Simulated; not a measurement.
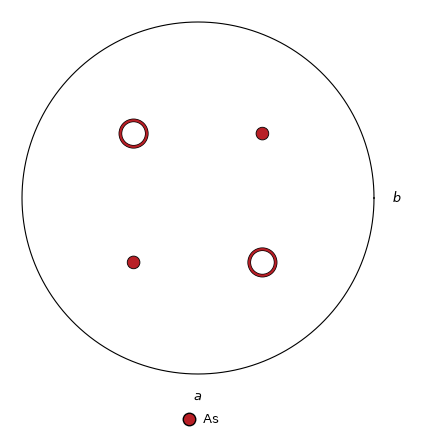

Directions from one actinium atom at (0, 0, 0) to its bonded neighbours, in stereographic projection down c (filled: above the plane of the page or in it, open: below). Crystal: AcAs, the input geometry of an electronic-structure calculation (not necessarily at equilibrium); the starting structure was generated, so it need not be a known form of this composition. The drawing is computed from the coordinates (standard cell, symmetry found to 0.002 Å).

Neighbours are counted up to 3.97 Å for As.

```
Ac As
1.0
     7.16424    0.00000    0.00000
     0.00000    7.16424    0.00000
     0.00000    0.00000    7.16424
Ac As
4 4
Direct
  0.00000 0.00000 0.00000
  0.00000 0.50000 0.50000
  0.50000 0.00000 0.50000
  0.50000 0.50000 0.00000
  0.25000 0.25000 0.75000
  0.25000 0.75000 0.25000
  0.75000 0.25000 0.25000
  0.75000 0.75000 0.75000
```

**How many neighbours are there, and at what angles?**

4: 4 As at 3.10 Å. Angles between bonds: 109° (6×).

**What is the site's symmetry in the crystal?**

Point group -43m (Td), order 24: three −4 axes, four threefold axes, six mirror planes. In F-43m, No. 216 this is Wyckoff position 4a.

Time and hardware: a run of the PBE single point behind this (2 atoms in its input) took 3.2 s of wall time on 2 threads of Arm Neoverse V2, with a peak memory of 0.53 GiB. The host was shared, so the time is rough. The program was a development build.
